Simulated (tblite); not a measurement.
## Run report: C₃H₅B, frequency calculation

System: C₃H₅B, SMILES BC#CC.
Method: GFN2-xTB, R-SCC (tblite 0.8.0).

The geometry was optimised with GFN2-xTB.

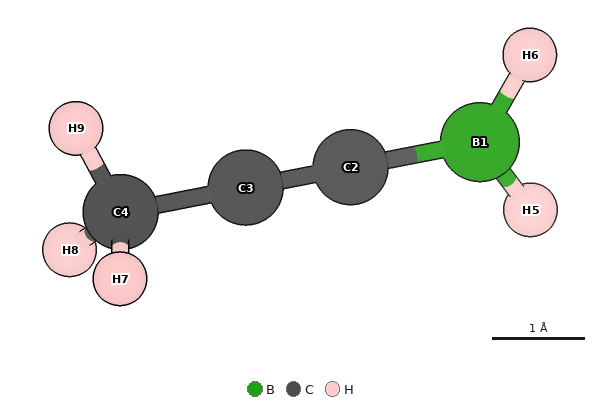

Figure 1. The input geometry (ball-and-stick view, seen at a tilt; atoms are numbered from 1 in the order of the input). Bond lengths as drawn: B–C 1.49 Å, B–H 1.17 Å, C–C 1.21 to 1.44 Å and C–H 1.09 Å.

**Input file (run.py)**
```python
"""GFN2-xTB harmonic vibrations"""
import json
import numpy as np
from tblite.interface import Calculator
from tblite.interface import symbols_to_numbers
from ase.data import atomic_masses

symbols = list(map(str, np.loadtxt("geom.xyz", skiprows=2, usecols=0, dtype=str, ndmin=1)))
numbers = np.array(symbols_to_numbers(symbols))
positions = np.loadtxt("geom.xyz", skiprows=2, usecols=(1, 2, 3), ndmin=2) / 0.529177210903

calc = Calculator("GFN2-xTB", numbers, positions, charge=0, uhf=0)
calc.set("verbosity", 0)
calc.set("accuracy", 0.01)
wfn = calc.singlepoint()
h = 0.005  # bohr
n = positions.size
H, D = np.zeros((n, n)), np.zeros((n, 3))
for a in range(n):
    g, d = [], []
    for sign in (1, -1):
        x = positions.ravel().copy()
        x[a] += sign * h
        calc.update(x.reshape(-1, 3))
        y = calc.singlepoint()
        g.append(y.get('gradient').ravel())
        d.append(y.get('dipole'))
    H[a], D[a] = (g[0] - g[1]) / (2 * h), (d[0] - d[1]) / (2 * h)
mass = np.repeat(atomic_masses[numbers], 3)
H = (H + H.T) / 2 / np.sqrt(np.outer(mass, mass))
# project out translations and rotations
com = positions - atomic_masses[numbers] @ positions / atomic_masses[numbers].sum()
T = [np.tile(v, len(numbers)) for v in np.eye(3)] + [np.cross(com, v).ravel() for v in np.eye(3)]
U, sv, _ = np.linalg.svd((np.array(T) * np.sqrt(mass)).T)
Q = U[:, (sv > 1e-3 * sv.max()).sum():]
w, V = np.linalg.eigh(Q.T @ H @ Q)
freq = np.sign(w) * np.sqrt(np.abs(w)) * 5140.487
inten = (((Q @ V).T / np.sqrt(mass)) @ D) ** 2
inten = inten.sum(axis=1) * 974.88
print(f"E = {wfn.get('energy'):.8f} Eh, max gradient {np.abs(wfn.get('gradient')).max():.2e} Eh/bohr")
print("mode   frequency/cm^-1   IR/(km/mol)")
for i, (v, s) in enumerate(zip(freq, inten), 1):
    print(f"{i:4d} {v:14.2f} {s:14.3f}")
zpe = freq[freq > 0].sum() / 2 / 219474.63
print(f"imaginary modes: {(freq < -10).sum()}, zero-point energy {zpe:.6f} Eh = {zpe * 27.211386:.4f} eV")
out = {k: np.asarray(wfn.get(k)).tolist() for k in ("energy", "gradient", "charges", "dipole", "orbital-energies", "orbital-occupations")}
out.update(symbols=symbols, positions=(positions * 0.529177210903).tolist(), frequencies=freq.tolist(), intensities=inten.tolist(), zpe=zpe)
json.dump(out, open("results.json", "w"))
```

**File geom.xyz**
```
9
start geometry
B     -0.101356     2.048737    -1.050590
C     -0.038755     0.722481    -0.369973
C      0.011724    -0.353697     0.181777
C      0.076558    -1.636996     0.840050
H      0.166183     2.129394    -2.187946
H     -0.417577     2.997872    -0.441671
H      1.110510    -1.849392     1.113909
H     -0.274129    -2.422831     0.170464
H     -0.533148    -1.635579     1.743959
```

Run as:
```bash
python run.py
```

**The program's output**
```
E = -10.13289177 Eh, max gradient 2.29e-05 Eh/bohr
mode   frequency/cm^-1   IR/(km/mol)
   1          13.69          0.433
   2         178.63          1.569
   3         191.07          1.550
   4         310.72          0.403
   5         364.18          0.016
   6         769.68         15.787
   7         799.17        175.842
   8         825.77         12.230
   9        1001.00          6.813
  10        1028.95          5.616
  11        1123.73         44.991
  12        1252.95         30.183
  13        1382.93          2.938
  14        1446.41          7.189
  15        1451.11          7.176
  16        2301.68        206.020
  17        2619.28        154.616
  18        2649.40        143.419
  19        2995.75         18.580
  20        2995.99         24.419
  21        3004.26         22.259
imaginary modes: 0, zero-point energy 0.065398 Eh = 1.7796 eV
```

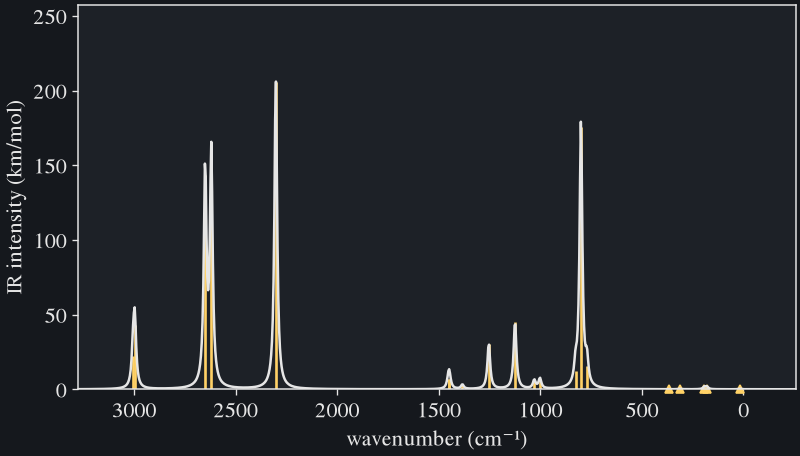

Figure 2. Harmonic infrared spectrum, unscaled: sticks (degenerate modes added up, dark ones marked on the axis) with a Lorentzian envelope of 16 cm⁻¹ full width, scaled to the tallest stick. 21 modes from 14 to 3004 cm⁻¹, none imaginary. The strongest line is at 2302 cm⁻¹ (206 km/mol).

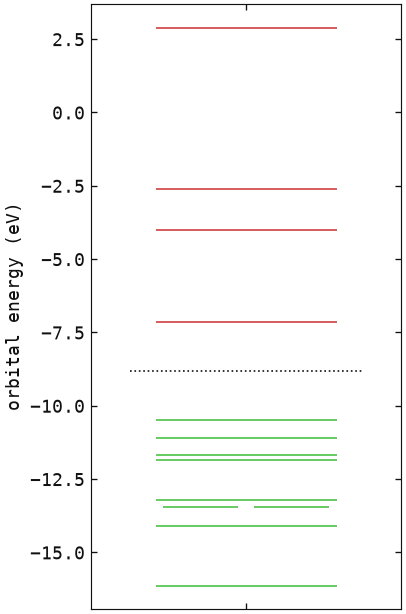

Figure 3. Orbital energies near the frontier; the dotted line parts filled from empty levels, and levels within 0.02 eV of each other stand side by side. Highest filled −10.50 eV, lowest empty −7.15 eV, 3.35 eV apart.

**Results in brief**

```tsv
quantity	value
outcome	converged
total energy	−10.132892 hartree
basis functions	21
largest force	0.002 eV/Å
HOMO	−10.50 eV
LUMO	−7.15 eV
zero-point energy	0.065398 hartree
dipole moment	1.71 D
wavenumbers, lowest and highest	14 and 3004 cm⁻¹
hardware	1 thread of Intel Xeon @ 2.70GHz, 189 GiB of memory available, shared host
wall time	0.61 s
peak memory	0.067 GiB
```
